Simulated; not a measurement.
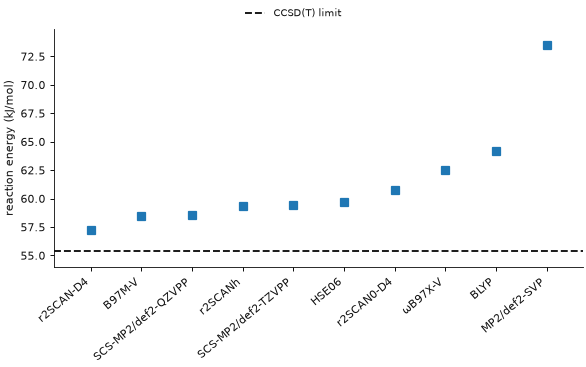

Electronic reaction energy of BNH₃F (NBF) + CH₄Se (C[SeH]) → CH₄BFSe (C[Se]BF) + NH₃ (N) (SMILES in brackets) at several levels (functionals in def2-TZVPP unless a basis is named), isolated molecules at PBE0-D4 triple-zeta geometries, minima by their frequencies, no zero-point or thermal terms. The line is frozen-core CCSD(T) at the basis limit (MP2 extrapolated from triple and quadruple zeta, plus CCSD(T) less MP2 in a smaller set). No dispersion term is added to r2SCANh, HSE06 and BLYP. The distance of SCS-MP2/def2-QZVPP, SCS-MP2/def2-TZVPP and MP2/def2-SVP to the limit includes basis error.

**What do zero-point energy and temperature add?**

Zero-point change 1.8 kJ/mol; at 298.15 K and 1 bar the CCSD(T) limit plus thermal terms gives an enthalpy of reaction of 60.2 and a free energy of 62.6 kJ/mol (harmonic PBE0-D4 modes, ideal gas).

**Give the values.**

```
             level  kJ/mol  less CCSD(T) limit
         r2SCAN-D4    57.3                 1.9
            B97M-V    58.5                 3.1
SCS-MP2/def2-QZVPP    58.5                 3.2
           r2SCANh    59.4                 4.0
SCS-MP2/def2-TZVPP    59.4                 4.0
             HSE06    59.7                 4.3
        r2SCAN0-D4    60.7                 5.4
           ωB97X-V    62.5                 7.1
              BLYP    64.1                 8.8
      MP2/def2-SVP    73.5                18.1
     CCSD(T) limit    55.4                 0.0
```

Note: no scalar relativity up to krypton; outer-core shells are correlated without core-valence functions, which makes the correlated values less sure; one conformer of each flexible molecule.
